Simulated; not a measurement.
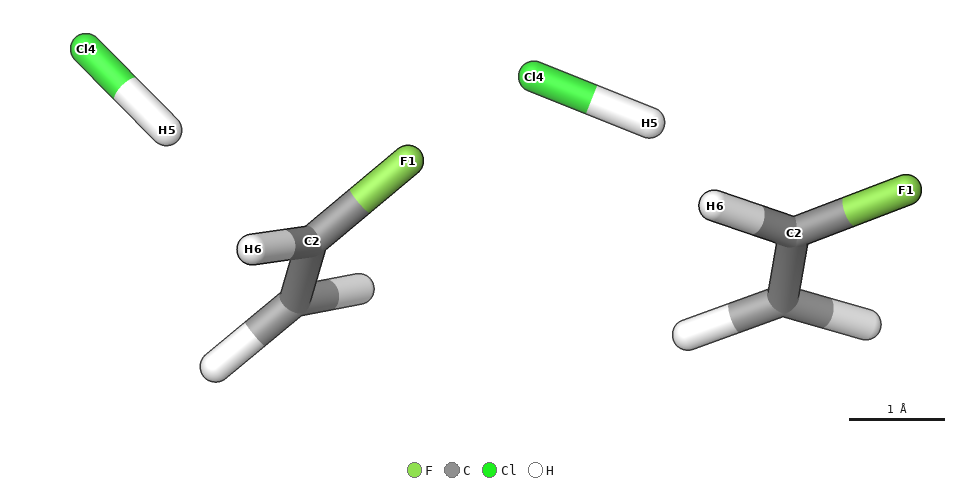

Two geometries of C2H4ClF, drawn at one scale. One is the start of a relaxation, the other its converged end. Style: stick. Shown from a free direction.

Theory: RKS PBE0-D4/def2-TZVP. (force threshold 0.005 eV/Å; at most 200 steps)

**Which of the two is the end point?**

The left one is the relaxed one. After 13 accepted moves (14 points after the start) the energy has fallen by 1.61 kcal/mol. The largest force component goes from 0.69 to 0.0047 eV/Å. The line search rejected the trial step at point 3 of the run, counted from 0. The atom that moves furthest after the best rigid fit is the Cl atom (0.58 Å). Largest moves by element: Cl 0.58 Å, H 0.58 Å, F 0.41 Å, C 0.11 Å. Among the contacts that change: C–C 1.341 → 1.321 Å, C–H 1.105 → 1.085 Å, Cl–H 1.306 → 1.291 Å, C–F 1.338 → 1.331 Å. The run took 42 s on 2 threads of Arm Neoverse V2 (shared host).

Limits of the set-up: the start holds two separate molecules, 2.3 Å apart at their closest, whose relative position is a soft coordinate.
